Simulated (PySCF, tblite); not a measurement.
# C₄H₉FSe: a rotation path, then NMR shifts on frames, part 2 of 2

tblite 0.8.0 and PySCF 2.14.0. Atoms count from 0. The steps go on from the part before.

### 5 Nuclear shieldings: image 4, PBE0/pcSseg-1

What the job is given:

```
{"job": {"kind": "nmr", "xc": "PBE0", "basis": "pcSseg-1", "pop": false}, "charge": 0, "multiplicity": 1}
C      2.596000    -0.162100     0.214100
Se     1.433600    -1.355400    -0.804500
C     -0.037300    -0.078500    -1.127600
C     -0.787100     0.363000     0.127300
C     -2.250500    -0.054700     0.080200
F     -2.887200     0.349600     1.228300
H      3.542600    -0.674100     0.359600
H      2.139600     0.053100     1.177600
H      2.751100     0.754100    -0.350100
H     -0.699500    -0.598600    -1.820800
H      0.407700     0.768900    -1.650100
H     -0.735600     1.447500     0.237500
H     -0.344600    -0.076500     1.024600
H     -2.351400    -1.143400     0.025700
H     -2.781900     0.415200    -0.755000
```

With the program's defaults for keys left out, this is: GIAO PBE0/pcSseg-1 NMR shielding, non-relativistic, gas phase.

What it wrote:

```text
coarse grid: 55600 points
cycle   1  E = -2658.3166208971  dE = -6.221e-01  |g| = 8.035e-01  |ddm| = 3.377e+00
cycle   2  E = -2658.3002369012  dE =  1.638e-02  |g| = 7.267e-01  |ddm| = 7.909e-01
cycle   3  E = -2658.3634272083  dE = -6.319e-02  |g| = 1.812e-01  |ddm| = 5.470e-01
cycle   4  E = -2658.3684675569  dE = -5.040e-03  |g| = 3.188e-02  |ddm| = 1.303e-01
cycle   5  E = -2658.3686028694  dE = -1.353e-04  |g| = 8.363e-03  |ddm| = 2.517e-02
cycle   6  E = -2658.3686197701  dE = -1.690e-05  |g| = 2.007e-03  |ddm| = 1.036e-02
cycle   7  E = -2658.3686207881  dE = -1.018e-06  |g| = 7.140e-04  |ddm| = 2.498e-03
final grid: 117864 points
cycle   8  E = -2658.3686411558  dE =  5.928e-08  |g| = 9.297e-04  |ddm| = 1.789e-03
cycle   9  E = -2658.3686409584  dE =  1.974e-07  |g| = 1.279e-03  |ddm| = 1.771e-03
cycle  10  E = -2658.3686413683  dE = -4.099e-07  |g| = 9.250e-05  |ddm| = 1.072e-03
cycle  11  E = -2658.3686413705  dE = -2.178e-09  |g| = 6.861e-06  |ddm| = 8.879e-05
cycle  12  E = -2658.3686413705  dE = -4.547e-12  |g| = 3.806e-06  |ddm| = 8.397e-06
converged SCF energy = -2658.3686413705

GIAO shielding tensors (ppm)
atom      isotropic    diamagn.    paramagn.     s11        s22        s33       span
  0 C      172.551     248.170     -75.619    153.480    174.770    189.403     35.923
  1 Se    1557.888    2997.942   -1440.053   1176.320   1483.818   2013.527    837.207
  2 C      159.996     247.888     -87.891    146.169    157.447    176.373     30.203
  3 C      151.592     247.368     -95.776    126.672    148.876    179.229     52.557
  4 C      101.660     242.110    -140.450     56.586     79.932    168.462    111.877
  5 F      409.841     469.999     -60.158    383.119    389.585    456.819     73.700
  6 H       29.923      28.166       1.756     24.195     26.425     39.148     14.954
  7 H       29.207      30.389      -1.182     23.038     27.859     36.724     13.686
  8 H       29.827      29.657       0.170     24.387     27.069     38.026     13.640
  9 H       30.363      30.901      -0.538     23.848     30.002     37.238     13.390
 10 H       29.077      30.905      -1.828     22.020     28.967     36.242     14.222
 11 H       29.361      31.094      -1.733     24.924     28.327     34.832      9.908
 12 H       29.499      31.410      -1.911     23.946     31.956     32.597      8.651
 13 H       27.010      28.764      -1.754     22.643     28.822     29.564      6.921
 14 H       27.101      28.272      -1.171     22.481     29.047     29.774      7.293
```

Wall time 17 s (1 thread of INTEL XEON PLATINUM 8581C at 2.30GHz, shared host); peak memory 0.88 GiB.

This run: δ C4 85.3, C3 35.3, C2 26.9, C0 14.4, H13 4.71, H14 4.62 ppm.

### 6 Nuclear shieldings: image 6, PBE0/pcSseg-1

What the job is given:

```
{"job": {"kind": "nmr", "xc": "PBE0", "basis": "pcSseg-1", "pop": false}, "charge": 0, "multiplicity": 1}
C      2.467500    -0.348000     0.275500
Se     1.217200    -1.343800    -0.848600
C     -0.032400     0.139800    -1.214300
C     -0.826400     0.603600    -0.003600
C     -2.087900    -0.223800     0.187000
F     -2.750700     0.185100     1.318300
H      3.339900    -0.975900     0.429500
H      2.002100    -0.126400     1.233400
H      2.753200     0.569400    -0.233500
H     -0.695800    -0.229300    -1.997400
H      0.574800     0.949100    -1.622600
H     -1.105200     1.651900    -0.131000
H     -0.226000     0.535200     0.906500
H     -1.851800    -1.285500     0.317400
H     -2.782700    -0.093300    -0.649800
```

Method: GIAO PBE0/pcSseg-1 NMR shielding, non-relativistic, gas phase.

What it wrote:

```text
coarse grid: 55600 points
cycle   1  E = -2658.3201927418  dE = -6.154e-01  |g| = 8.032e-01  |ddm| = 3.382e+00
cycle   2  E = -2658.3046706722  dE =  1.552e-02  |g| = 7.228e-01  |ddm| = 7.932e-01
cycle   3  E = -2658.3668690885  dE = -6.220e-02  |g| = 1.802e-01  |ddm| = 5.490e-01
cycle   4  E = -2658.3718656985  dE = -4.997e-03  |g| = 3.227e-02  |ddm| = 1.322e-01
cycle   5  E = -2658.3720117205  dE = -1.460e-04  |g| = 8.347e-03  |ddm| = 2.588e-02
cycle   6  E = -2658.3720287068  dE = -1.699e-05  |g| = 2.014e-03  |ddm| = 1.027e-02
cycle   7  E = -2658.3720297337  dE = -1.027e-06  |g| = 7.209e-04  |ddm| = 2.530e-03
final grid: 117864 points
cycle   8  E = -2658.3719897330  dE =  1.130e-08  |g| = 9.760e-04  |ddm| = 2.073e-03
cycle   9  E = -2658.3719895161  dE =  2.169e-07  |g| = 1.342e-03  |ddm| = 1.883e-03
cycle  10  E = -2658.3719899659  dE = -4.498e-07  |g| = 9.561e-05  |ddm| = 1.125e-03
cycle  11  E = -2658.3719899683  dE = -2.347e-09  |g| = 8.044e-06  |ddm| = 9.547e-05
cycle  12  E = -2658.3719899683  dE = -8.640e-12  |g| = 5.552e-06  |ddm| = 1.105e-05
converged SCF energy = -2658.3719899683

GIAO shielding tensors (ppm)
atom      isotropic    diamagn.    paramagn.     s11        s22        s33       span
  0 C      172.219     248.295     -76.076    151.769    174.107    190.780     39.011
  1 Se    1641.603    2998.285   -1356.682   1333.352   1504.700   2086.756    753.404
  2 C      156.263     248.347     -92.084    142.985    152.358    173.446     30.461
  3 C      154.882     247.723     -92.841    143.858    148.214    172.573     28.715
  4 C      101.275     242.681    -141.407     57.973     79.948    165.903    107.930
  5 F      417.238     470.071     -52.832    378.623    410.797    462.296     83.674
  6 H       29.918      28.257       1.661     24.164     26.426     39.163     14.998
  7 H       29.163      30.388      -1.225     22.748     27.860     36.879     14.132
  8 H       29.951      29.638       0.312     24.514     27.067     38.271     13.757
  9 H       30.002      30.779      -0.777     23.873     29.025     37.108     13.235
 10 H       29.006      30.945      -1.939     21.690     28.818     36.510     14.820
 11 H       29.564      30.359      -0.796     24.591     28.036     36.064     11.473
 12 H       29.683      31.789      -2.106     24.456     31.994     32.600      8.144
 13 H       26.724      29.068      -2.344     21.894     27.749     30.528      8.634
 14 H       27.102      28.409      -1.306     22.507     29.093     29.707      7.200
```

Wall time 17 s (1 thread of INTEL XEON PLATINUM 8581C at 2.30GHz, shared host); peak memory 0.88 GiB.

Key values: δ C4 85.7, C3 32.0, C2 30.7, C0 14.7, H13 4.99, H14 4.61 ppm.

### 7 Shielding tensors: image 8, PBE0/pcSseg-1

What the job is given:

```
{"job": {"kind": "nmr", "xc": "PBE0", "basis": "pcSseg-1", "pop": false}, "charge": 0, "multiplicity": 1}
C      2.263900    -0.517600     0.342100
Se     1.083900    -1.260800    -1.027000
C     -0.039700     0.333800    -1.335300
C     -0.863000     0.764900    -0.135400
C     -1.822500    -0.323700     0.322000
F     -2.565700     0.120600     1.387100
H      3.050900    -1.246600     0.513900
H      1.709000    -0.354000     1.262600
H      2.691000     0.412800    -0.024000
H     -0.682100     0.065900    -2.175600
H      0.633000     1.135100    -1.647100
H     -1.440100     1.653300    -0.406000
H     -0.211200     1.035700     0.698200
H     -1.283000    -1.214900     0.660400
H     -2.528800    -0.596600    -0.469000
```

Level: GIAO PBE0/pcSseg-1 NMR shielding, non-relativistic, gas phase.

What it wrote:

```text
coarse grid: 55600 points
cycle   1  E = -2658.3220444954  dE = -6.131e-01  |g| = 8.025e-01  |ddm| = 3.393e+00
cycle   2  E = -2658.3074747667  dE =  1.457e-02  |g| = 7.176e-01  |ddm| = 7.764e-01
cycle   3  E = -2658.3681926298  dE = -6.072e-02  |g| = 1.786e-01  |ddm| = 5.412e-01
cycle   4  E = -2658.3731267367  dE = -4.934e-03  |g| = 3.189e-02  |ddm| = 1.338e-01
cycle   5  E = -2658.3732717833  dE = -1.450e-04  |g| = 8.164e-03  |ddm| = 2.578e-02
cycle   6  E = -2658.3732880314  dE = -1.625e-05  |g| = 1.972e-03  |ddm| = 1.001e-02
cycle   7  E = -2658.3732890213  dE = -9.899e-07  |g| = 7.047e-04  |ddm| = 2.511e-03
final grid: 117864 points
cycle   8  E = -2658.3733289173  dE = -1.991e-08  |g| = 9.378e-04  |ddm| = 2.495e-03
cycle   9  E = -2658.3733287075  dE =  2.098e-07  |g| = 1.307e-03  |ddm| = 1.877e-03
cycle  10  E = -2658.3733291343  dE = -4.268e-07  |g| = 8.717e-05  |ddm| = 1.110e-03
cycle  11  E = -2658.3733291363  dE = -1.964e-09  |g| = 9.186e-06  |ddm| = 8.792e-05
cycle  12  E = -2658.3733291363  dE = -7.276e-12  |g| = 5.946e-06  |ddm| = 1.145e-05
converged SCF energy = -2658.3733291363

GIAO shielding tensors (ppm)
atom      isotropic    diamagn.    paramagn.     s11        s22        s33       span
  0 C      174.580     248.054     -73.474    156.912    176.332    190.495     33.583
  1 Se    1712.197    2998.456   -1286.259   1438.766   1520.595   2177.231    738.465
  2 C      154.840     247.857     -93.017    139.939    153.141    171.440     31.501
  3 C      157.056     248.089     -91.033    138.093    162.041    171.035     32.942
  4 C      100.195     243.303    -143.108     59.997     78.963    161.625    101.628
  5 F      425.841     469.857     -44.016    386.970    427.552    463.002     76.032
  6 H       30.014      28.309       1.705     24.236     26.479     39.326     15.089
  7 H       29.253      30.542      -1.289     22.633     28.132     36.993     14.360
  8 H       29.943      29.502       0.441     24.301     26.970     38.558     14.256
  9 H       29.640      30.289      -0.649     23.443     28.127     37.350     13.908
 10 H       28.791      30.425      -1.635     21.705     28.397     36.270     14.565
 11 H       29.647      29.676      -0.029     24.772     27.895     36.273     11.501
 12 H       29.667      31.814      -2.147     25.260     30.551     33.190      7.930
 13 H       26.140      29.052      -2.912     20.054     26.241     32.125     12.071
 14 H       27.173      28.784      -1.611     22.543     29.269     29.706      7.163
```

Wall time 17 s (1 thread of INTEL XEON PLATINUM 8581C at 2.30GHz, shared host); peak memory 0.82 GiB.

In short: δ C4 86.7, C2 32.1, C3 29.9, C0 12.3, H13 5.58, H14 4.54 ppm.

### 8 Side by side: NMR shifts

Shifts (ppm) of some atoms, chosen among heavy atoms and hydrogens apart, with basis size and wall time:

```
  frame    C3    C2    C0   H13    H9  Se1      F5  functions  time
image 0  36.2  30.4  14.0  4.67  1.84  125  -243.2        171  17 s
image 2  37.6  27.8  13.4  4.64  1.42  190  -240.5        171  17 s
image 4  35.3  26.9  14.4  4.71  1.35  200  -238.9        171  17 s
image 6  32.0  30.7  14.7  4.99  1.71  117  -246.3        171  17 s
image 8  29.9  32.1  12.3  5.58  2.08   46  -254.9        171  17 s
```

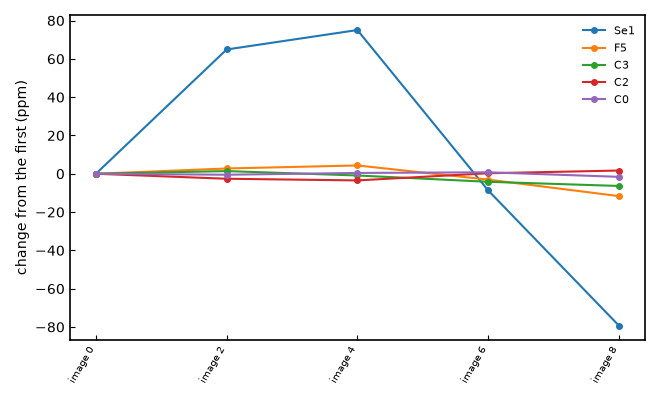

How five of the tabulated atoms move from run to run.

### 9 Outcome

The summary covers parts 1 to 2.

```
                                          quantity                                                     value
                          lowest and highest image                                       -0.032 and 0.083 eV
   13C shifts against TMS (PBE0/pcSseg-1, image 0)                                86.6, 36.2, 30.4, 14.0 ppm
    1H shifts against TMS (PBE0/pcSseg-1, image 0)  4.67, 4.55, 2.51, 2.23, 2.19, 2.08, 1.84, 1.78, 1.75 ppm
77Se shifts against Me2Se (PBE0/pcSseg-1, image 0)                                                   125 ppm
 19F shifts against CFCl3 (PBE0/pcSseg-1, image 0)                                                -243.2 ppm
                         range of the shift of Se1                                             46 to 200 ppm
```

**Reading.** The band dips 0.7 kcal/mol below its start, so the start is not the lowest point of the turn; from the lowest image the climb to the highest is 2.7 kcal/mol (GFN2-xTB, rough). Shifts at one fixed geometry are not the observed spectrum, which averages over the motion. In the first frame run (image 0): The widest tensor belongs to Se1: span 722 ppm, with a paramagnetic part of -1364 ppm. Across the 5 runs the shift of Se1 moves most, between 46 (image 8) and 200 ppm (image 4). Spin-orbit coupling is left out, which matters for shieldings and couplings at and beside the heavy atoms.

Hardware for the timed runs behind this: one thread of Intel Xeon Platinum 8581C. The machines were shared with other jobs.
